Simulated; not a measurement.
Geometry relaxation of WH₇O (part 1 of 2)

The run: geometry relaxation of WH₇O, multiplicity 2. Method and program: UKS PBE/def2-SVP.

It belongs to a series of runs on one base structure; here: end point A relaxed.

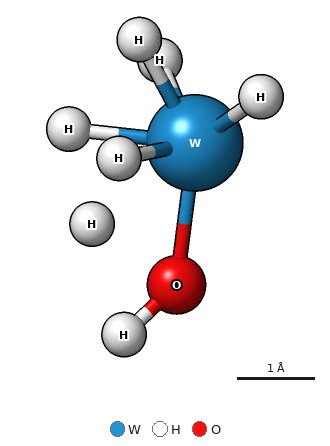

The structure as given in the input (ball-and-stick view, seen at an oblique angle). Sticks mark near contacts.

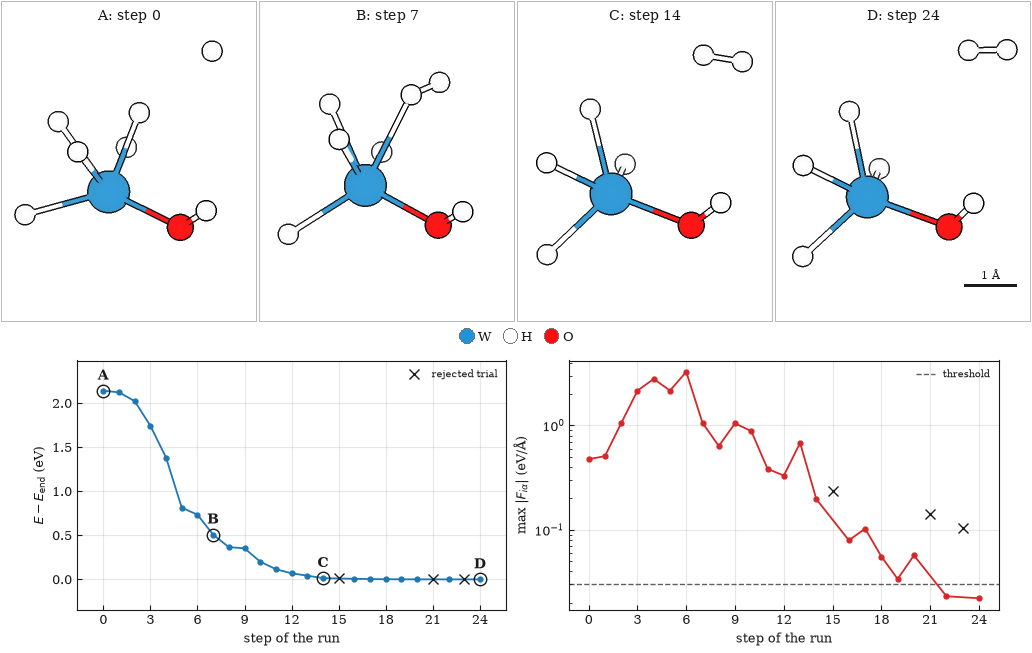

Frames of the relaxation (ball-and-stick view, seen at a tilt) above the curves, on which the letters mark them (the first geometry is step 0 here and step 1 in the log).

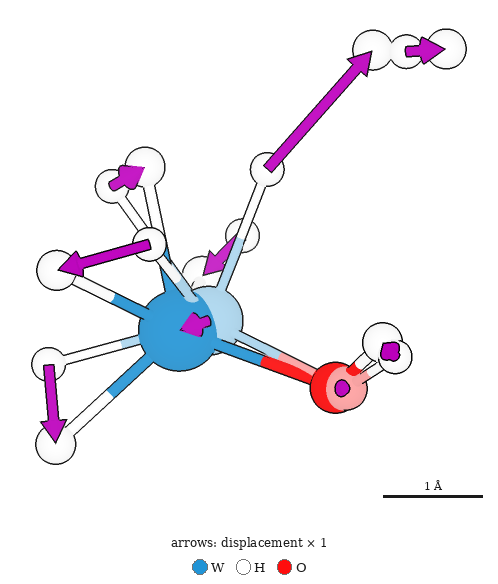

Start (faint) and end (solid) with the displacements as pink arrows, at true length (ball-and-stick view, seen at a tilt). The two geometries are laid on each other by the best rigid fit. Over 24 geometry steps the energy falls by 2.141 eV. The largest force component goes from 0.48 to 0.022 eV/Å. The line search rejected the trial steps at points 15, 21, 23 (counted from 0) and went back. The atom that moves furthest after the best rigid fit is H2 (1.62 Å). Largest moves by element: H 1.62 Å, W 0.35 Å, O 0.17 Å. Among the contacts that change: W1–H2 1.706 → 3.473 Å, H2–H9 1.853 → 0.769 Å, W1–H7 1.663 → 1.699 Å, W1–O3 1.893 → 1.866 Å. New bonds form: H2–H9 (1.85 → 0.77 Å). Bonds break: W1–H2 (1.71 → 3.47 Å). Among the angles that change: H6–W1–H8 71.8° → 121.1°, O3–W1–H7 88.4° → 119.1°, O3–W1–H6 142.2° → 120.5°. (Atoms are counted from 1 in the order of the input.)

The input and output of the run follow.

## The input
```yaml
crystal:
  periodic: [false, false, false]
  atoms:
    - { symbol: W, position_ang: [0.304186, 0.322287, -0.380545] }
    - { symbol: H, position_ang: [-0.090397, -0.173634, 1.203339] }
    - { symbol: O, position_ang: [2.058266, -0.255025, 0.036702] }
    - { symbol: H, position_ang: [2.446111, -0.909724, 0.647738] }
    - { symbol: H, position_ang: [-0.405504, 1.672483, 0.421398] }
    - { symbol: H, position_ang: [-1.317617, 0.076119, 0.03239] }
    - { symbol: H, position_ang: [-0.224238, -1.22758, -0.092162] }
    - { symbol: H, position_ang: [-0.496783, -0.364565, -1.736125] }
    - { symbol: H, position_ang: [0.223076, -0.092262, 3.027565] }
magnetization:
  spin_polarized: true
  initial_magnetization: 1
basis:
  gaussian: { orbitals: def2-SVP }
hamiltonian:
  xc: pbe
relax:
  f_tol: 0.03
  max_steps: 50
```

Run as:
```bash
dft run input.yaml --threads 2 --pin off --max-ram 3072MiB --backend cpu --events-out ev --progress --plain --runs-dir out
```

## Log
```
The last accepted step is kept in [file] (removed where the run ends without a failure and the disk answers)
Engine: dft, aarch64-unknown-linux-gnu
Functional definition: PBE
  parameter kappa = 0.804
  parameter beta = 0.06672455060314922
  exchange = pbe_x(kappa = kappa, mu = beta*pi^2/3)
  correlation = pbe_c(beta = beta)
856 factors; their error is unknown
mean field evaluation 1: about -3972.9965 eV, gradient 3.9e1 eV
mean field evaluation 2: about -3901.9426 eV, gradient 1.2e2 eV
mean field evaluation 4: about -3978.2128 eV, gradient 1.5e1 eV
mean field evaluation 8: about -3979.3822 eV, gradient 1.9e-1 eV
mean field evaluation 16: about -3979.3454 eV, gradient 7.2e-4 eV
mean field -3979.34544131 eV, -146.2382476708 hartree, gradient 3.2e-5 eV, S^2 0.754815; 0 other end points of the search recorded, 0 dependent functions left out
the calculation of the forces begins
reference -3979.34550295 eV, -146.2382499361 hartree; 15, 14 occupied and 66, 67 virtual orbitals, 856 factors
relax step   1: F+E_penalty+E_count = -3979.34544131 eV  Δ(F+E_penalty+E_count) = +0.000e0 eV  max|allowed force component| = 4.753e-1 eV/Å  Δτ_max = 0.0000 Å  (32 SCF iters, accepted)
these checks for a lower state are left out or cut short: starts, cluster_reference, orbital_swaps, neighbouring_geometries, increment
856 factors; their error is unknown
mean field -3979.36445802 eV, -146.2389465221 hartree, gradient 2.4e-5 eV, S^2 0.755112; 0 other end points of the search recorded, 0 dependent functions left out
[... from here on the field's lines of each further geometry are left out, up to the last ...]
relax step   2: F+E_penalty+E_count = -3979.36445802 eV  Δ(F+E_penalty+E_count) = -1.902e-2 eV  max|allowed force component| = 5.084e-1 eV/Å  Δτ_max = 0.0862 Å  (35 SCF iters, accepted)
relax step   3: F+E_penalty+E_count = -3979.46325779 eV  Δ(F+E_penalty+E_count) = -9.880e-2 eV  max|allowed force component| = 1.052e0 eV/Å  Δτ_max = 0.1942 Å  (36 SCF iters, accepted)
relax step   4: F+E_penalty+E_count = -3979.74360915 eV  Δ(F+E_penalty+E_count) = -2.804e-1 eV  max|allowed force component| = 2.155e0 eV/Å  Δτ_max = 0.1954 Å  (40 SCF iters, accepted)
relax step   5: F+E_penalty+E_count = -3980.10396300 eV  Δ(F+E_penalty+E_count) = -3.604e-1 eV  max|allowed force component| = 2.792e0 eV/Å  Δτ_max = 0.1725 Å  (40 SCF iters, accepted)
relax step   6: F+E_penalty+E_count = -3980.67294989 eV  Δ(F+E_penalty+E_count) = -5.690e-1 eV  max|allowed force component| = 2.159e0 eV/Å  Δτ_max = 0.1913 Å  (38 SCF iters, accepted)
relax step   7: F+E_penalty+E_count = -3980.75210996 eV  Δ(F+E_penalty+E_count) = -7.916e-2 eV  max|allowed force component| = 3.265e0 eV/Å  Δτ_max = 0.1945 Å  (39 SCF iters, accepted)
relax step   8: F+E_penalty+E_count = -3980.97823868 eV  Δ(F+E_penalty+E_count) = -2.261e-1 eV  max|allowed force component| = 1.057e0 eV/Å  Δτ_max = 0.1936 Å  (40 SCF iters, accepted)
relax step   9: F+E_penalty+E_count = -3981.12109731 eV  Δ(F+E_penalty+E_count) = -1.429e-1 eV  max|allowed force component| = 6.358e-1 eV/Å  Δτ_max = 0.1994 Å  (39 SCF iters, accepted)
relax step  10: F+E_penalty+E_count = -3981.13336670 eV  Δ(F+E_penalty+E_count) = -1.227e-2 eV  max|allowed force component| = 1.048e0 eV/Å  Δτ_max = 0.1967 Å  (38 SCF iters, accepted)
relax step  11: F+E_penalty+E_count = -3981.28531088 eV  Δ(F+E_penalty+E_count) = -1.519e-1 eV  max|allowed force component| = 8.826e-1 eV/Å  Δτ_max = 0.2000 Å  (39 SCF iters, accepted)
relax step  12: F+E_penalty+E_count = -3981.37104290 eV  Δ(F+E_penalty+E_count) = -8.573e-2 eV  max|allowed force component| = 3.838e-1 eV/Å  Δτ_max = 0.1985 Å  (37 SCF iters, accepted)
relax step  13: F+E_penalty+E_count = -3981.41770981 eV  Δ(F+E_penalty+E_count) = -4.667e-2 eV  max|allowed force component| = 3.312e-1 eV/Å  Δτ_max = 0.2000 Å  (38 SCF iters, accepted)
relax step  14: F+E_penalty+E_count = -3981.44427543 eV  Δ(F+E_penalty+E_count) = -2.657e-2 eV  max|allowed force component| = 6.808e-1 eV/Å  Δτ_max = 0.1998 Å  (35 SCF iters, accepted)
relax step  15: F+E_penalty+E_count = -3981.47223988 eV  Δ(F+E_penalty+E_count) = -2.796e-2 eV  max|allowed force component| = 1.967e-1 eV/Å  Δτ_max = 0.1998 Å  (33 SCF iters, accepted)
relax step  16: F+E_penalty+E_count = -3981.47015155 eV  Δ(F+E_penalty+E_count) = +2.088e-3 eV  max|allowed force component| = 2.347e-1 eV/Å  Δτ_max = 0.1347 Å  (33 SCF iters, rejected (line search))
relax step  17: F+E_penalty+E_count = -3981.47998062 eV  Δ(F+E_penalty+E_count) = -7.741e-3 eV  max|allowed force component| = 7.946e-2 eV/Å  Δτ_max = 0.0673 Å  (33 SCF iters, accepted)
relax step  18: F+E_penalty+E_count = -3981.48289852 eV  Δ(F+E_penalty+E_count) = -2.918e-3 eV  max|allowed force component| = 1.027e-1 eV/Å  Δτ_max = 0.0973 Å  (32 SCF iters, accepted)
relax step  19: F+E_penalty+E_count = -3981.48478886 eV  Δ(F+E_penalty+E_count) = -1.890e-3 eV  max|allowed force component| = 5.548e-2 eV/Å  Δτ_max = 0.0995 Å  (33 SCF iters, accepted)
relax step  20: F+E_penalty+E_count = -3981.48552585 eV  Δ(F+E_penalty+E_count) = -7.370e-4 eV  max|allowed force component| = 3.385e-2 eV/Å  Δτ_max = 0.0200 Å  (33 SCF iters, accepted)
relax step  21: F+E_penalty+E_count = -3981.48618069 eV  Δ(F+E_penalty+E_count) = -6.548e-4 eV  max|allowed force component| = 5.696e-2 eV/Å  Δτ_max = 0.0661 Å  (33 SCF iters, accepted)
relax step  22: F+E_penalty+E_count = -3981.48522101 eV  Δ(F+E_penalty+E_count) = +9.597e-4 eV  max|allowed force component| = 1.425e-1 eV/Å  Δτ_max = 0.0321 Å  (34 SCF iters, rejected (line search))
relax step  23: F+E_penalty+E_count = -3981.48643988 eV  Δ(F+E_penalty+E_count) = -2.592e-4 eV  max|allowed force component| = 2.312e-2 eV/Å  Δτ_max = 0.0161 Å  (35 SCF iters, accepted)
relax step  24: F+E_penalty+E_count = -3981.48632986 eV  Δ(F+E_penalty+E_count) = +1.100e-4 eV  max|allowed force component| = 1.043e-1 eV/Å  Δτ_max = 0.0346 Å  (35 SCF iters, rejected (line search))
the calculation of the forces begins
reference -3981.48660639 eV, -146.3169340365 hartree; 15, 14 occupied and 66, 67 virtual orbitals, 856 factors
relax step  25: F+E_penalty+E_count = -3981.48654597 eV  Δ(F+E_penalty+E_count) = -1.061e-4 eV  max|allowed force component| = 2.212e-2 eV/Å  Δτ_max = 0.0170 Å  (34 SCF iters, accepted)
856 factors; their error is unknown
mean field -3981.48654597 eV, -146.3169318160 hartree, gradient 2.0e-5 eV, S^2 0.754173; 1 other end points of the search recorded, 0 dependent functions left out
the calculation of the forces begins
reference -3981.48660639 eV, -146.3169340365 hartree; 15, 14 occupied and 66, 67 virtual orbitals, 856 factors
Total energy: -3981.48660639 eV, -146.3169340365 hartree
Atom 0 at     0.144803     0.114438    -0.632696 Å, force    -0.022120     0.009451    -0.022037 eV/Å
Atom 1 at     0.058085    -0.129550     2.831015 Å, force    -0.008754     0.000448    -0.006460 eV/Å
Atom 2 at     1.919380    -0.119734    -0.104083 Å, force     0.015647    -0.002391     0.005037 eV/Å
Atom 3 at     2.232290    -0.747635     0.576627 Å, force     0.008741    -0.004103     0.006419 eV/Å
Atom 4 at    -0.500082     1.617980    -0.118775 Å, force    -0.000555    -0.002415    -0.000632 eV/Å
Atom 5 at    -1.122557    -0.124395     0.471473 Å, force    -0.001456     0.001521     0.005742 eV/Å
Atom 6 at    -0.837707    -1.252870    -0.859679 Å, force     0.002831     0.000347     0.000915 eV/Å
Atom 7 at    -0.065247    -0.200863    -2.302429 Å, force    -0.001635    -0.000704     0.004748 eV/Å
Atom 8 at     0.668134    -0.109273     3.298848 Å, force     0.007300    -0.002154     0.006268 eV/Å
Dipole moment:     0.400249    -0.162495     0.259756 e Å
```

## Trajectory as extended XYZ (Å, eV, eV/Å), 23 of the 25 frames kept, from step=1 to step=25
```
9
Properties=species:S:1:pos:R:3:forces:R:3 step=1 energy=-3979.34544
W     0.3042    0.3223   -0.3805    0.0045  -0.1751   0.4753
H    -0.0904   -0.1736    1.2033    0.1740   0.1190  -0.1777
O     2.0583   -0.2550    0.0367   -0.0102   0.0240  -0.0106
H     2.4461   -0.9097    0.6477   -0.0615   0.0278  -0.0317
H    -0.4055    1.6725    0.4214    0.0144  -0.0061  -0.0106
H    -1.3176    0.0761    0.0324   -0.0716  -0.0023  -0.0298
H    -0.2242   -1.2276   -0.0922    0.0018   0.0213   0.0101
H    -0.4968   -0.3646   -1.7361   -0.0109  -0.0023  -0.0204
H     0.2231   -0.0923    3.0276   -0.0405  -0.0062  -0.2045
9
Properties=species:S:1:pos:R:3:forces:R:3 step=2 energy=-3979.36446
W     0.3008    0.3190   -0.3556    0.1410   0.1812  -0.4585
H    -0.0530   -0.1731    1.1912   -0.1135  -0.0841   0.5084
O     2.0573   -0.2486    0.0519   -0.0083  -0.0418   0.0258
H     2.4424   -0.9148    0.6507   -0.0022   0.0092  -0.0011
H    -0.4030    1.6731    0.4410   -0.0219  -0.0055   0.0381
H    -1.3374    0.0716    0.0178    0.0335  -0.0133   0.1039
H    -0.2278   -1.2273   -0.0589    0.0057  -0.0239  -0.0101
H    -0.4978   -0.3609   -1.7194    0.0075  -0.0174   0.0305
H     0.2156   -0.0910    2.9417   -0.0419  -0.0046  -0.2370
9
Properties=species:S:1:pos:R:3:forces:R:3 step=3 energy=-3979.46326
W     0.3042    0.3216   -0.3327    0.0955   0.2037  -0.6227
H    -0.0493   -0.1645    1.2261   -0.0929  -0.1861   1.0515
O     2.0604   -0.2503    0.0660   -0.0025  -0.0229   0.0116
H     2.4459   -0.9205    0.6595    0.0016  -0.0029   0.0155
H    -0.4047    1.6714    0.4673   -0.0127   0.0107   0.0083
H    -1.3306    0.0692    0.0577    0.0493   0.0074   0.1014
H    -0.2227   -1.2268   -0.0402    0.0231  -0.0184   0.0202
H    -0.4970   -0.3645   -1.6926    0.0311   0.0185   0.0319
H     0.1910   -0.0875    2.7491   -0.0926  -0.0100  -0.6178
9
Properties=species:S:1:pos:R:3:forces:R:3 step=4 energy=-3979.74361
W     0.3043    0.3217   -0.3073    0.1639   0.3104  -1.0597
H    -0.0377   -0.1607    1.2888   -0.0719  -0.3208   2.1551
O     2.0620   -0.2531    0.0763   -0.0026  -0.0226   0.0396
H     2.4500   -0.9245    0.6664    0.0109  -0.0156   0.0198
H    -0.4077    1.6748    0.4826   -0.0327   0.0435   0.0035
H    -1.3281    0.0681    0.0907    0.0310   0.0125   0.1853
H    -0.2185   -1.2293   -0.0210    0.0218  -0.0461   0.0557
H    -0.4929   -0.3622   -1.6718    0.0795   0.0607   0.0432
H     0.1657   -0.0868    2.5554   -0.2001  -0.0221  -1.4423
9
Properties=species:S:1:pos:R:3:forces:R:3 step=5 energy=-3980.10396
W     0.2839    0.3097   -0.3080   -0.0952   0.0465  -0.3003
H    -0.0120   -0.3210    1.3470   -0.0059   0.1748   2.7923
O     2.0547   -0.2339    0.0688   -0.0336   0.0312  -0.1113
H     2.4553   -0.9267    0.6282   -0.0865   0.0661   0.0225
H    -0.4075    1.7278    0.4145    0.0224  -0.0741  -0.0708
H    -1.3247    0.0765    0.2392    0.1769   0.1063  -0.0214
H    -0.2319   -1.2328    0.1067   -0.0009  -0.0143  -0.2769
H    -0.4139   -0.3012   -1.7820    0.1294   0.0369   0.2256
H     0.0933   -0.0502    2.4460   -0.1066  -0.3735  -2.2597
```

The PBE/def2-SVP relaxation behind this (9 atoms in its input) took 61 s on 2 threads of Arm Neoverse V1, with a peak memory of 0.16 GiB. The host was shared with other jobs. The program was a development build.
